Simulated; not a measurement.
**ReSe2 (1H sheet): how robust is the cRPA U?**

What does U in ReSe2 (1H sheet) depend on besides the window?

Program: an electronic-structure code. Level of theory: constrained RPA on LDA, plane waves, PAW. Results are calculated unless marked as measured.

### 1. The structure

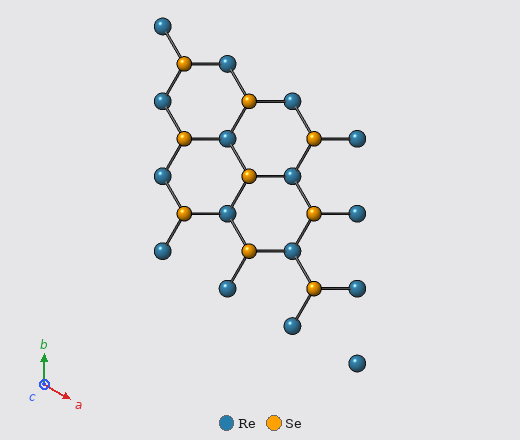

The cell as given, from above (rhenium blue, selenium orange). 3×3×1 cells are drawn. Bonds to atoms that aren't drawn are left out. Some periodic images of atoms are drawn too.

The cell holds 3 atoms: 1 Re and 2 Se. Its edges and angles: a = 3.391 Å, b = 3.391 Å, c = 30.630 Å, α = 90.0°, β = 90.0°, γ = 120.0°. Vacuum lies along c.

The structure was relaxed with LDA. The structure was generated from a model, not taken from a measurement. The runs that relaxed it are not among those shown. The program's search for lower electronic states was switched off, so nothing shows that the state found is the lowest. Spin-orbit coupling is left out unless a step names it. The default PAW set here is soft_2. Its files were made with PBE. The Coulomb interaction is cut off across the vacuum.

### 2. Base: Re d + anion p, bands v8 to c3, 6×6×1 mesh, medium accuracy

Constrained RPA screens the interaction with every transition except those inside the target bands, which a later many-body model would treat itself.

Input file input.yaml:

```yaml
crystal:
  lattice:
    - [-2.93647998, 1.69537751, 0.0]
    - [0.0, -3.39075502, 0.0]
    - [0.0, 0.0, 30.62976044]
  atoms:
    - { symbol: Re, position: [0.0, 0.0, 0.3113549128] }
    - { symbol: Se, position: [0.3333333333, 0.6666666667, 0.3611248547] }
    - { symbol: Se, position: [0.3333333333, 0.6666666667, 0.2615849709] }
  periodic: [true, true, false]
kpoints:
  mp_grid: { grid: [12, 12, 1] }
hamiltonian:
  xc: lda
scf:
  occupations: { method: gaussian, width: 0.08 }
  n_extra_bands: 19
  max_iter: 150
  lower_state_search: "off"
output:
  crpa:
    kmesh: [6, 6, 1]
    target_bands: [v8, c3]
    projections: [{ species: Re, l: d, shell: 5 }, { species: Se, l: p, shell: 4 }]
  local_orbitals:
    kmesh: [12, 12, 1]
    orbitals: [{ species: Re, l: d, shell: 5 }, { species: Se, l: p, shell: 4 }]
    window: { bands: [v8, c3] }
    seedname: lo
```

On the command line:

```sh
$ dft run input.yaml --threads 4 --pin off --max-ram 14745MiB --backend cpu --events-out ev --progress --plain --runs-dir out
```

Numbers of over 12 decimals in the logs are rounded to 6 here.

The log of the run:

```text
scf.n_extra_bands = 19 over 24 filled bands (N_el = 47.0): the run solves 43 bands
Engine: dft, aarch64-unknown-linux-gnu
Pseudopotentials: kind: paw
Pseudopotential: Re, paw, valence charge 15, recommended cutoff 420 eV (normal), Re.paw
Pseudopotential: Se, paw, valence charge 16, recommended cutoff 420 eV (normal), Se.paw
Functional definition: SPW92
  exchange = slater_x
  correlation = pw_c
Crystal: 3 atoms, lattice volume = 304.977 Å³
Basis set: ecut = 420 eV, 5995 PW (Γ)
Bands: 43, of which v1, the nominal top of the filled ones, is band 24 counted from 1 (23 counted from 0)
Symmetry: 12 space group operations
Space group: P-6m2 (ITA 187), of the structure as read, at distance tolerance 6.7e-5 Å
k-points: 19 of 144 (time reversal used)
Non-local potential: Re, projectors of the file, l = 0: 3, l = 1: 2, l = 2: 2, l = 3: 1
Non-local potential: Se, projectors of the file, l = 0: 2, l = 1: 2, l = 2: 3, l = 3: 1
PAW form: soft (Blöchl's): semilocal exchange-correlation on the pseudo side does not see the compensation charge
PAW frozen core: Re, regenerated for the run's functional, and the local potential with it (the file was generated under x = pbe(κ = 0.804, μ = 0.219515), c = pbe(β = 0.066725))
PAW frozen core: Se, regenerated for the run's functional, and the local potential with it (the file was generated under x = pbe(κ = 0.804, μ = 0.219515), c = pbe(β = 0.066725))
PAW one-centre angular grid: Re, 590 points (default); XC on 64 Gauss nodes
PAW one-centre angular grid: Se, 590 points (default); XC on 64 Gauss nodes
Initial density: superposition of atomic densities (neutral atoms: chi_scale 0, normalization atom), corrected by the library's trained network
Initial wavefunctions: pseudopotential atomic-orbital guess
Functional: x = slater, c = lda
SCF iter   1: F=—  HF=-21374.361430 eV  |F-HF|=—  |Δ(HF+E_count)|=         —  Δρ=5.78e-3  dr2=2.25e-1  ethr=1.77e-3  ⟨swp⟩=11.7  Hψ=5800  notcnv=0  defer=144
preconditioner: auto → LDOS  [metal: Δε(μ)=0.097 eV  Ē_g=13.391 eV  σ=0.080 eV  W_gap=0.47  n_scr=18 (ndim 8)  ℏωp=9.3 eV  f_vac=0.777  D(μ)=2.57/eV (n_scr^D=12)  β→1.0]
SCF iter   2: F=—  HF=-21374.330746 eV  |F-HF|=—  |Δ(HF+E_count)|=   3.07e-2  Δρ=2.36e-3  dr2=1.64e-2  ethr=4.79e-4  ⟨swp⟩=2.9  Hψ=1263  notcnv=0  defer=264
SCF iter   3: F=—  HF=-21374.327995 eV  |F-HF|=—  |Δ(HF+E_count)|=   2.75e-3  Δρ=1.24e-3  dr2=1.45e-2  ethr=3.50e-5  ⟨swp⟩=3.9  Hψ=1438  notcnv=0  defer=264
SCF iter   4: F=—  HF=-21374.325989 eV  |F-HF|=—  |Δ(HF+E_count)|=   2.01e-3  Δρ=3.68e-4  dr2=1.28e-3  ethr=3.09e-5  ⟨swp⟩=2.4  Hψ=715  notcnv=0  defer=264
SCF iter   5: F=—  HF=-21374.325718 eV  |F-HF|=—  |Δ(HF+E_count)|=   2.71e-4  Δρ=9.32e-5  dr2=9.93e-5  ethr=2.72e-6  ⟨swp⟩=2.4  Hψ=768  notcnv=0  defer=264
[...]
cRPA screening: q 29/36 (q-point 18)
cRPA screening: q 31/36 (q-point 19)
cRPA screening: q 33/36 (q-point 20)
SCF converged after 7 iterations
Free energy (F): -21374.325702 eV
Harris-Foulkes:  -21374.325702 eV  (|F-HF|=4.11e-8)
Internal energy: -21374.317219 eV  (E = F + TS)
E sigma→0 (E₀):  -21374.321461 eV
Entropy (-TS):   -0.008483 eV (-2.828 meV/atom)
Fermi energy:    -3.907614 eV
--- Per-component energies (eV) ---
  E_band       = -1715.636016
  E_kinetic    = 782.157280
  E_local      = -128223.996167  (includes V_loc(G=0)·N_el)
  E_nonlocal   = -1120.029998
  E_hartree    = 63535.779309
  E_xc         = -607.940828
  E_vxc        = -501.656157  (∫ρ·V_xc dr)
  E_paw        = -12057.470660  (= ΣΔE_a)
  E_vpaw       = 276.286244  (= ΣTr[D̂ρ^β])
  E_aug_tail   = -0.001198  (compensation charges beyond the density's cutoff)
  E_ewald      = 56312.431241
  E_core_change = 4.753801  (= ΣΔE_core)
  E_smearing   = -0.008483  (= −TS)
  E_closure    = -0.000000  (closes the sum)
  Σ components = -21374.325702   (vs F -21374.325702, Δ=0.00e0)
--- Band table (eV; the first three rows and the last of 19) ---
  k-point 0: bands = [... 20 lower, -7.5316, -6.9473, -5.5745, -2.8932, -2.8932, -2.3859, -2.3859, -1.2869, ... 15 higher]
  k-point 1: bands = [... 20 lower, -7.6750, -6.6552, -5.6632, -3.1423, -2.7678, -2.7195, -2.5436, -0.8182, ... 15 higher]
  k-point 2: bands = [... 20 lower, -8.0195, -6.4742, -5.9733, -3.3753, -3.2497, -2.9249, -2.3042, -0.2067, ... 15 higher]
  k-point 18: bands = [... 20 lower, -8.5847, -7.4486, -5.9207, -4.9974, -2.5266, -2.5038, -1.1800, 0.6378, ... 15 higher]
  the weakly bound empty levels are not read free of the cell's end (no_gap_told)
--- cRPA (band scheme, projected local orbitals): target bands 17..27 (1-based), 11 Wannier function(s), 6×6×1 mesh, 54 bands' worth read of 59 solved, ecut_chi 136.0 eV, v(q+G=0) probe_charge, pair densities all_electron ---
  χ-basis size per q: N_G = 1091..1133
  window electrons = 15.0000, filled by tetrahedron_uncorrected; constrained ε̄⁻¹(q = 0, 0) head = 0.786994; min gauge Gram eig = 0.6564
  Kanamori averages over each shell's own Wannier functions (sites counted from 0, functions from 1):
  Each shell's averages of U are screened by what lies outside the whole window alone: parameters of one model of all the shells.
    Site 0, 5D, 5 of 5 d orbitals (Wannier functions 1, 2, 3, 4, 5; wannier90's mr 1, 2, 3, 4, 5):
      screened: U = 5.7907 eV, U' = 5.0674 eV, J = 0.3792 eV
      screened, to within: U = 1.6e-2 eV, U' = 1.6e-2 eV, J = 6.5e-4 eV
      bare: V = 12.9495 eV, V' = 11.9711 eV, J = 0.5070 eV
    Site 1, 4P, 3 of 3 p orbitals (Wannier functions 6, 7, 8; wannier90's mr 1, 2, 3):
      screened: U = 5.7506 eV, U' = 4.9324 eV, J = 0.4212 eV
      screened, to within: U = 1.6e-2 eV, U' = 1.6e-2 eV, J = 9.4e-4 eV
      bare: V = 11.1118 eV, V' = 9.8793 eV, J = 0.6358 eV
    Site 2, 4P, 3 of 3 p orbitals (Wannier functions 9, 10, 11; wannier90's mr 1, 2, 3):
      screened: U = 5.7506 eV, U' = 4.9324 eV, J = 0.4212 eV
      screened, to within: U = 1.6e-2 eV, U' = 1.6e-2 eV, J = 9.4e-4 eV
      bare: V = 11.1118 eV, V' = 9.8793 eV, J = 0.6358 eV
  Hermiticity witness max|P − P†| over intra, direct and exchange elements: 9.33e-15 eV (screened), 1.78e-15 eV (bare)
  Reality witness max|Im| over intra, direct and exchange elements: 1.38e-9 eV (screened), 7.44e-12 eV (bare)
```

Wall time 15 min (4 threads of Arm Neoverse V1, shared host); peak memory 2.3 GiB; 59 min of CPU time.

Numbers from this step:

* U: 5.791 eV
* U prime (inter-orbital): 5.067 eV
* J: 0.3792 eV
* bare V: 12.95 eV
* bare J: 0.5070 eV
* stated bound on U: 0.01587 eV
* U over bare V: 0.4472
* electrons in the window: 15.00
* head of the constrained inverse dielectric matrix: 0.7870
* least eigenvalue of the projection's overlap: 0.6564
* target functions: 11
* bands in the sums: 54
* r.m.s. miss of the model bands: 0.001053 eV
* width of the target bands: 10.67 eV
* weight of the projected orbitals in the window: 0.9317

On the Re d shell, screening brings the on-site interaction from 12.9 eV down to U = 5.79 eV.

### 3. Changed: 3×3×1 mesh

input.yaml, the sections that differ from step 2:

```yaml
output:
  crpa:
    kmesh: [3, 3, 1]
    target_bands: [v8, c3]
    projections: [{ species: Re, l: d, shell: 5 }, { species: Se, l: p, shell: 4 }]
# crystal, kpoints, hamiltonian, scf: as in step 2
```

The log of the run:

```text
[...]
Crystal: 3 atoms, lattice volume = 304.977 Å³
Basis set: ecut = 420 eV, 5995 PW (Γ)
Bands: 43, of which v1, the nominal top of the filled ones, is band 24 counted from 1 (23 counted from 0)
Symmetry: 12 space group operations
[...]
k-points: 19 of 144 (time reversal used)
[...]
SCF iter   1: F=—  HF=-21374.361430 eV  |F-HF|=—  |Δ(HF+E_count)|=         —  Δρ=5.78e-3  dr2=2.25e-1  ethr=1.77e-3  ⟨swp⟩=11.7  Hψ=5800  notcnv=0  defer=144
[...]
SCF iter   7: F=-21374.325702 eV  HF=-21374.325702 eV  |F-HF|=4.11e-8  |Δ(HF+E_count)|=   1.47e-7  Δρ=4.57e-6  dr2=8.30e-8  ethr=2.13e-10  ⟨swp⟩=21.4  Hψ=8008  notcnv=0
SCF 1 converged in 7 iterations: F = -21374.325702 eV  dr2 = 8.30e-8
[...]
NSCF: frozen V_eff on 3 k-points
[...]
cRPA screening: q 1/9
cRPA screening: q 2/9
cRPA screening: q 4/9
cRPA screening: q 8/9 (q-point 5)
SCF converged after 7 iterations
[...]
k-point 2: bands = [... 20 lower, -8.0195, -6.4742, -5.9733, -3.3753, -3.2497, -2.9249, -2.3042, -0.2067, ... 15 higher]
  k-point 18: bands = [... 20 lower, -8.5847, -7.4486, -5.9207, -4.9974, -2.5266, -2.5038, -1.1800, 0.6378, ... 15 higher]
  the weakly bound empty levels are not read free of the cell's end (no_gap_told)
[...]
χ-basis size per q: N_G = 1094..1133
[...]
screened: U = 5.7367 eV, U' = 5.0041 eV, J = 0.3780 eV
      screened, to within: U = 1.9e-2 eV, U' = 1.9e-2 eV, J = 7.3e-4 eV
      bare: V = 13.0558 eV, V' = 12.0668 eV, J = 0.5056 eV
    Site 1, 4P, 3 of 3 p orbitals (Wannier functions 6, 7, 8; wannier90's mr 1, 2, 3):
      screened: U = 5.7689 eV, U' = 4.9335 eV, J = 0.4302 eV
      screened, to within: U = 1.8e-2 eV, U' = 1.8e-2 eV, J = 1.1e-3 eV
      bare: V = 11.3539 eV, V' = 10.0981 eV, J = 0.6468 eV
    Site 2, 4P, 3 of 3 p orbitals (Wannier functions 9, 10, 11; wannier90's mr 1, 2, 3):
      screened: U = 5.7689 eV, U' = 4.9335 eV, J = 0.4302 eV
      screened, to within: U = 1.8e-2 eV, U' = 1.8e-2 eV, J = 1.1e-3 eV
      bare: V = 11.3539 eV, V' = 10.0981 eV, J = 0.6468 eV
[...]
[key lines of the parts left out:]
Free energy (F): -21374.325702 eV
Fermi energy:    -3.907614 eV
```

Run time: 2.6 min. Hardware: 4 threads; peak memory 2.1 GiB; 9.9 min of CPU time.

This step gave:

| Quantity | Value |
| --- | --- |
| U | 5.737 eV |
| U prime (inter-orbital) | 5.004 eV |
| J | 0.3780 eV |
| bare V | 13.06 eV |
| bare J | 0.5056 eV |
| stated bound on U | 0.01808 eV |
| U over bare V | 0.4394 |
| electrons in the window | 15.00 |
| head of the constrained inverse dielectric matrix | 0.7362 |
| least eigenvalue of the projection's overlap | 0.6687 |
| target functions | 11 |
| bands in the sums | 54 |
| width of the target bands | 10.67 eV |
| weight of the projected orbitals in the window | 0.9317 |

On the Re d shell, screening brings the on-site interaction from 13.1 eV down to U = 5.74 eV.

### 4. Changed: accuracy high

Changes to input.yaml since step 3:

```diff
@@ -21,4 +21,5 @@
   crpa:
-    kmesh: [3, 3, 1]
+    kmesh: [6, 6, 1]
     target_bands: [v8, c3]
     projections: [{ species: Re, l: d, shell: 5 }, { species: Se, l: p, shell: 4 }]
+    accuracy: high
```

The log of the run:

```text
[...]
Crystal: 3 atoms, lattice volume = 304.977 Å³
Basis set: ecut = 420 eV, 5995 PW (Γ)
Bands: 43, of which v1, the nominal top of the filled ones, is band 24 counted from 1 (23 counted from 0)
Symmetry: 12 space group operations
[...]
k-points: 19 of 144 (time reversal used)
[...]
screened: U = 5.7513 eV, U' = 4.9329 eV, J = 0.4213 eV
      screened, to within: U = 1.6e-3 eV, U' = 1.6e-3 eV, J = 8.2e-5 eV
      bare: V = 11.1118 eV, V' = 9.8793 eV, J = 0.6358 eV
    Site 2, 4P, 3 of 3 p orbitals (Wannier functions 9, 10, 11; wannier90's mr 1, 2, 3):
      screened: U = 5.7513 eV, U' = 4.9329 eV, J = 0.4213 eV
      screened, to within: U = 1.6e-3 eV, U' = 1.6e-3 eV, J = 8.2e-5 eV
      bare: V = 11.1118 eV, V' = 9.8793 eV, J = 0.6358 eV
[...]
[key lines of the parts left out:]
SCF converged after 7 iterations
Free energy (F): -21374.325702 eV
Fermi energy:    -3.907614 eV
```

It took 23 min on 4 threads; peak memory 2.5 GiB.

Numbers from this step:

* U: 5.792 eV
* U prime (inter-orbital): 5.068 eV
* J: 0.3793 eV
* bare V: 12.95 eV
* bare J: 0.5070 eV
* stated bound on U: 0.001514 eV
* U over bare V: 0.4473
* electrons in the window: 15.00
* head of the constrained inverse dielectric matrix: 0.7870
* least eigenvalue of the projection's overlap: 0.6564
* target functions: 11
* bands in the sums: 54
* width of the target bands: 10.67 eV
* weight of the projected orbitals in the window: 0.9317

On the Re d shell, screening brings the on-site interaction from 12.9 eV down to U = 5.79 eV.

### 5. Changed: smooth pair densities

Changes to input.yaml since step 4:

```diff
@@ -24,2 +24,2 @@
     projections: [{ species: Re, l: d, shell: 5 }, { species: Se, l: p, shell: 4 }]
-    accuracy: high
+    pair_densities: pseudo
```

The log of the run:

```text
[...]
Crystal: 3 atoms, lattice volume = 304.977 Å³
Basis set: ecut = 420 eV, 5995 PW (Γ)
Bands: 43, of which v1, the nominal top of the filled ones, is band 24 counted from 1 (23 counted from 0)
Symmetry: 12 space group operations
[...]
k-points: 19 of 144 (time reversal used)
[...]
screened, sum over states alone: U = 6.1879 eV, U' = 5.1661 eV, J = 0.5272 eV
      bare: V = 11.1118 eV, V' = 9.8793 eV, J = 0.6358 eV
    Site 2, 4P, 3 of 3 p orbitals (Wannier functions 9, 10, 11; wannier90's mr 1, 2, 3):
      screened: U = 5.7641 eV, U' = 4.9346 eV, J = 0.4271 eV
      screened, to within: U = 1.1e-2 eV, U' = 1.1e-2 eV, J = 4.6e-4 eV
      screened, sum over states alone: U = 6.1879 eV, U' = 5.1661 eV, J = 0.5272 eV
      bare: V = 11.1118 eV, V' = 9.8793 eV, J = 0.6358 eV
[...]
[key lines of the parts left out:]
SCF converged after 7 iterations
Free energy (F): -21374.325702 eV
Fermi energy:    -3.907614 eV
```

Run time: 13 min. Hardware: 4 threads; peak memory 2.2 GiB; 49 min of CPU time.

This step gave:

```yaml
u: 5.814 eV
u_prime_inter_orbital: 5.069 eV
j: 0.3900 eV
bare_v: 12.95 eV
bare_j: 0.5070 eV
stated_bound_on_u: 0.005907 eV
u_over_bare_v: 0.4490
electrons_in_the_window: 15.00
head_of_the_constrained_inverse_dielectric_matrix: 0.7873
least_eigenvalue_of_the_projection_s_overlap: 0.6564
target_functions: 11
bands_in_the_sums: 54
width_of_the_target_bands: 10.67 eV
weight_of_the_projected_orbitals_in_the_window: 0.9317
```

On the Re d shell, screening brings the on-site interaction from 12.9 eV down to U = 5.81 eV.

### 6. Changed: a keyword of another program

Changes to input.yaml since step 5:

```diff
@@ -24,2 +24,2 @@
     projections: [{ species: Re, l: d, shell: 5 }, { species: Se, l: p, shell: 4 }]
-    pair_densities: pseudo
+    NCRPA_BANDS: 1
```

The log of the run:

```text
Error: YAML parse error: error: line 25 column 5: unknown field `NCRPA_BANDS`, expected one of accuracy, bounded_pairs, pair_densities, n_empty_bands, n_guard_bands, ecut_chi, kmesh, target_bands, projections
  --> <input>:25:5
   |
23 |     target_bands: [v8, c3]
24 |     projections: [{ species: Re, l: d, shell: 5 }, { species: Se, l: …
25 |     NCRPA_BANDS: 1
   |     ^ unknown field `NCRPA_BANDS`, expected one of accuracy, bounded_pairs, pair_densities, n_empty_bands, n_guard_bands, ecut_chi, kmesh, target_bands, projections
```

Wall time 0.03 s (4 threads); peak memory 0.023 GiB.

The program refused the input before any cycle.

The program's message: “Error: YAML parse error: error: line 25 column 5: unknown field `NCRPA_BANDS`, expected one of accuracy, bounded_pairs, pair_densities, n_empty_bands, n_guard_bands, ecut_chi, kmesh, target_bands, pro …”

The fault put into this input: a keyword of another program.

### 7. Changed: strain +3%

The cell differs from the one that the last finished run ended in (a 3.391 → 3.492 Å, b 3.391 → 3.492 Å).

input.yaml, the sections that differ from step 6:

```yaml
crystal:
  lattice:
    - [-3.0245743794, 1.7462388353, 0.0]
    - [0.0, -3.4924776706, 0.0]
    - [0.0, 0.0, 30.62976044]
  atoms:
    - { symbol: Re, position: [0.0, 0.0, 0.3113549128] }
    - { symbol: Se, position: [0.3333333333, 0.6666666667, 0.3611248547] }
    - { symbol: Se, position: [0.3333333333, 0.6666666667, 0.2615849709] }
  periodic: [true, true, false]
output:
  crpa:
    kmesh: [6, 6, 1]
    target_bands: [v8, c3]
    projections: [{ species: Re, l: d, shell: 5 }, { species: Se, l: p, shell: 4 }]
  local_orbitals:
    kmesh: [12, 12, 1]
    orbitals: [{ species: Re, l: d, shell: 5 }, { species: Se, l: p, shell: 4 }]
    window: { bands: [v8, c3] }
    seedname: lo
# kpoints, hamiltonian, scf: as in step 6
```

The log of the run:

```text
[...]
Crystal: 3 atoms, lattice volume = 323.550 Å³
Basis set: ecut = 420 eV, 6301 PW (Γ)
Bands: 43, of which v1, the nominal top of the filled ones, is band 24 counted from 1 (23 counted from 0)
Symmetry: 12 space group operations
[...]
k-points: 19 of 144 (time reversal used)
[...]
screened: U = 5.7847 eV, U' = 4.9703 eV, J = 0.4176 eV
      screened, to within: U = 1.7e-2 eV, U' = 1.7e-2 eV, J = 9.2e-4 eV
      bare: V = 11.0625 eV, V' = 9.8373 eV, J = 0.6291 eV
    Site 2, 4P, 3 of 3 p orbitals (Wannier functions 9, 10, 11; wannier90's mr 1, 2, 3):
      screened: U = 5.7847 eV, U' = 4.9703 eV, J = 0.4176 eV
      screened, to within: U = 1.7e-2 eV, U' = 1.7e-2 eV, J = 9.2e-4 eV
      bare: V = 11.0625 eV, V' = 9.8373 eV, J = 0.6291 eV
[...]
[key lines of the parts left out:]
SCF converged after 8 iterations
Free energy (F): -21374.218947 eV
Fermi energy:    -4.179596 eV
```

Elapsed: 18 min, on 4 threads; peak memory 2.4 GiB.

This step gave:

| Quantity | Value |
| --- | --- |
| U | 5.938 eV |
| U prime (inter-orbital) | 5.202 eV |
| J | 0.3842 eV |
| bare V | 13.05 eV |
| bare J | 0.5114 eV |
| stated bound on U | 0.01655 eV |
| U over bare V | 0.4550 |
| electrons in the window | 15.00 |
| head of the constrained inverse dielectric matrix | 0.7981 |
| least eigenvalue of the projection's overlap | 0.6587 |
| target functions | 11 |
| bands in the sums | 54 |
| r.m.s. miss of the model bands | 7.37e-4 eV |
| width of the target bands | 10.00 eV |
| weight of the projected orbitals in the window | 0.9351 |

On the Re d shell, screening brings the on-site interaction from 13.1 eV down to U = 5.94 eV.

### 8. Side by side

Times are wall times on 4 threads of Arm Neoverse V1, shared host, good to a factor of about two.

```tsv
run	bare V (eV)	U (eV)	J (eV)	bound on U (eV)	width (eV)	time
target window	12.95	5.791	0.379	0.0159	10.67	15 min
3×3×1 mesh	13.06	5.737	0.378	0.0181	10.67	2.6 min
accuracy high	12.95	5.792	0.379	0.0015	10.67	23 min
smooth pair densities	12.95	5.814	0.390	0.0059	10.67	13 min
strain +3%	13.05	5.938	0.384	0.0166	10.00	18 min
```

### 9. What came out

```
target window         : U 5.79 eV, J 0.38 eV
3×3×1 mesh            : U 5.74 eV, J 0.38 eV
accuracy high         : U 5.79 eV, J 0.38 eV
smooth pair densities : U 5.81 eV, J 0.39 eV
strain +3%            : U 5.94 eV, J 0.38 eV
```

3×3×1 mesh moves U by −0.05 eV at 0.17 times the time. Accuracy high moves U by +0.001 eV (within the solver's bounds, for the mean over orbitals). Smooth pair densities moves U by +0.02 eV. Strain +3% moves U by +0.15 eV. The printed bound covers the solver alone, not the mesh, and no denser mesh than the base was run. The parent state is non-magnetic and the interaction static (zero frequency); U depends on the window and the orbitals, so it belongs to this model alone. Spin-orbit coupling, which is strong for atoms this heavy, is left out. A window that holds the anion p bands defines a model with explicit ligands; its U belongs to that model and is not the U of DFT+U.

[Paths, hosts, dates, memory and timing lines, banners, echoed tables and standing remarks are left out of the program output.]

[Logs are printed without paths, hosts, clocks, repeated set-up lines and the standing remarks that a program may print on its own settings, such as how far it seeks lower states.]

[Runs of the session that timed out or met a known fault of the program may be left out.]

[Hosts, paths, dates, database ids (printed as entryN), source tags and the programs' standing remarks are cut or masked in the printed files.]
